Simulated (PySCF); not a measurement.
C₆H₁₀OSi₂

Input

```
{"job": {"kind": "nmr", "xc": "PBE0", "basis": "pcSseg-1"}, "charge": 0, "multiplicity": 1}
Si     3.355025    -0.246780     0.214320
O      2.108202    -0.145019    -0.828610
C      0.789604    -0.063303    -0.644580
C     -0.269506    -0.041307    -1.454089
C     -1.259079     0.071020    -0.309120
Si    -2.490359     1.496091    -0.268678
C     -1.610224    -1.269878     0.300616
C     -0.559539    -1.291465     1.114439
C     -0.008328     0.026492     0.634100
H      4.449914    -0.253152    -0.741043
H      3.372050     0.908523     1.115588
H      3.260021    -1.467283     1.017255
H     -0.417266    -0.122960    -2.512633
H     -1.787309     2.729636    -0.621558
H     -3.042093     1.590777     1.084357
H     -3.561253     1.223072    -1.229216
H     -2.416778    -1.945760     0.087850
H     -0.176626    -1.982445     1.842608
H      0.253741     0.792991     1.355736
```

Run with:

```sh
OMP_NUM_THREADS=1 python probes_run.py task.json out
```

Geometry: GFN2-xTB.

Theory: PBE0/pcSseg-1, SCF density, gas phase, non-relativistic in PySCF 2.14.0.

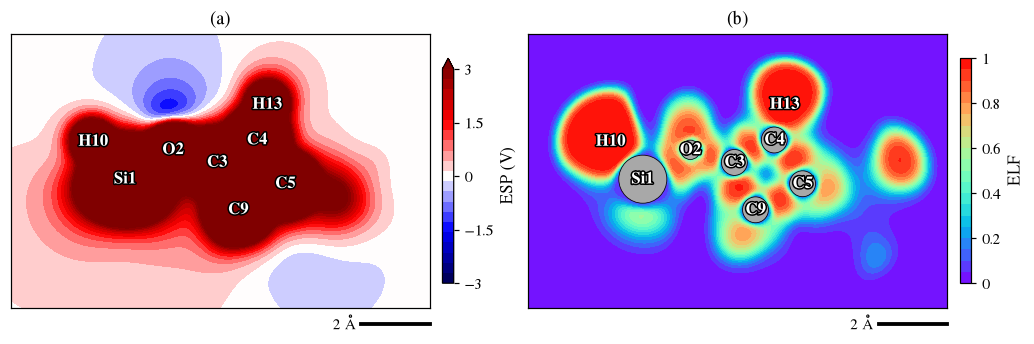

Figure 1. (a) molecular electrostatic potential; (b) electron localisation function on the plane of atoms C3, C4 and C5. Grey discs cover the atomic cores in the ELF map.

Q: What does the map show?

A: The plane passes through Si, O, C and H nuclei.
C–C (1.33 Å): the ELF peaks at about 0.90 between the atoms; a multiple bond.
C–O (1.33 Å): the ELF peaks at about 0.90 between the atoms: a shared but strongly polarised pair.
Si–O (1.63 Å): the ELF peaks at about 0.85 between the atoms; a shared but strongly polarised pair.
C–H (1.07 Å): the ELF climbs to about 1 towards the hydrogen, as it does in any bond to H; an ordinary covalent bond to hydrogen.
C–C (1.51 Å): the ELF peaks at about 0.95 between the atoms: localised, covalent bonding.
The ELF also peaks beside O2, away from the bonds: lone-pair regions.
In this plane, outside the dense part of the molecule, the potential is most negative (−1.4 V) near O2.

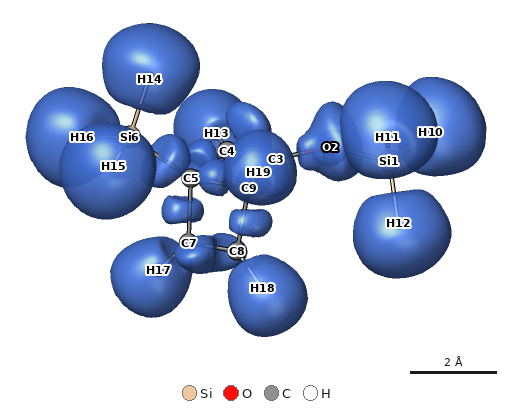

Figure 2. Isosurface of the electron localisation function at 0.75 (blue), seen across its widest extent. Only the valence region is drawn (cores and ρ < 0.01 e/Å³ removed).

Q: Describe the localisation domains.

A: The ELF exceeds this value in seven regions between bonded C–C atoms (shared pairs), one region between bonded C–Si atoms (shared pairs), ten regions around hydrogen nuclei and one region on O in which the atom's valence shell and bonds are merged.

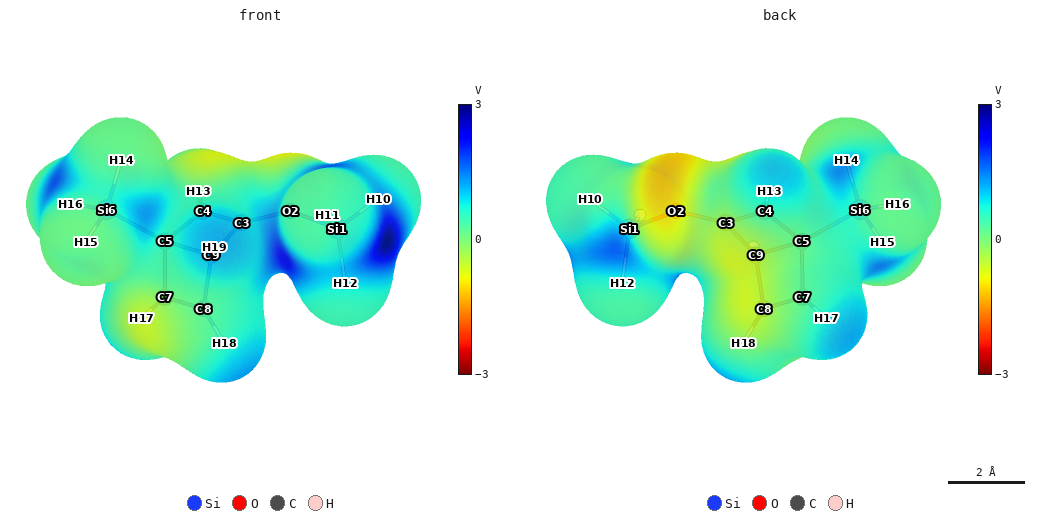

Figure 3. The molecular electrostatic potential painted on the density surface at 0.004 e/bohr³, seen from the front and from behind; red is negative and blue positive.

Q: Describe the electrostatic potential map.

A: The most negative region (about −1.2 V, or −28 kcal/mol for a unit charge) lies over O2, the most positive (about +2.7 V, or +62 kcal/mol for a unit charge) over Si1. O2 is a likely acceptor of a hydrogen bond.

Q: How polar is the molecule by this calculation?

A: Its dipole moment is 1.27 D.

Run time: the PBE0/pcSseg-1 NMR shielding run behind this (19 atoms in its input) took 1.7 min of wall time on one thread of Arm Neoverse N1, with a peak memory of 1 GiB. The host was shared with other jobs, which can slow a run.
